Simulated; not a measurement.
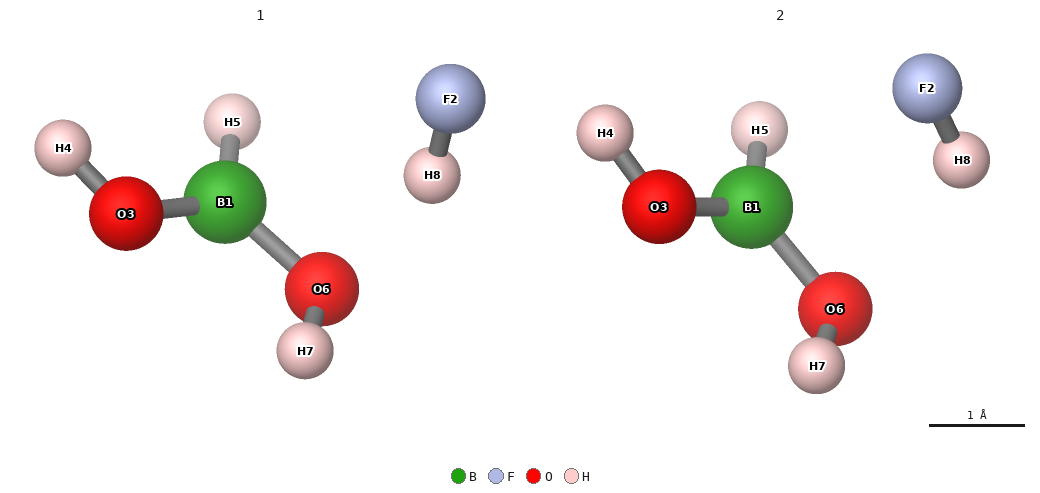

Two geometries of BH$_{4}$O$_{2}$F, drawn at one scale. One is the start of a relaxation, the other its converged end. The picture is a ball-and-stick view, seen face on.

These are results of RKS r2SCAN-D4/def2-SVP, not measurements. (no spin polarisation; force threshold 0.03 eV/Å; at most 50 steps)

Which of the two is the end point?

Structure 1 is the relaxed one. The run was meant to prepare an end point of a later path (reaction) calculation, from a guessed geometry; whether the relaxed structure still is that end point isn't judged here. The energy falls by 9.58 kJ/mol in 7 accepted moves (9 points after the start). Largest force component: 0.73 eV/Å at the start, 0.012 eV/Å at the end. The line search rejected the trial steps at points 3, 5 of the run, counted from 0. F2 moves most after the best rigid fit: 0.47 Å. Largest moves by element: F 0.47 Å, H 0.31 Å, O 0.26 Å, B 0.09 Å. Among the contacts that change: B1–O6 1.388 → 1.374 Å, F2–H8 0.926 → 0.938 Å. Cost: 6.6 s on 2 threads of AMD EPYC 9R45 96-Core Processor (Zen 5) (shared host), peak memory 0.17 GiB.

Limits of the set-up: the start holds two separate molecules, 2.2 Å apart at their closest, whose relative position is a soft coordinate.
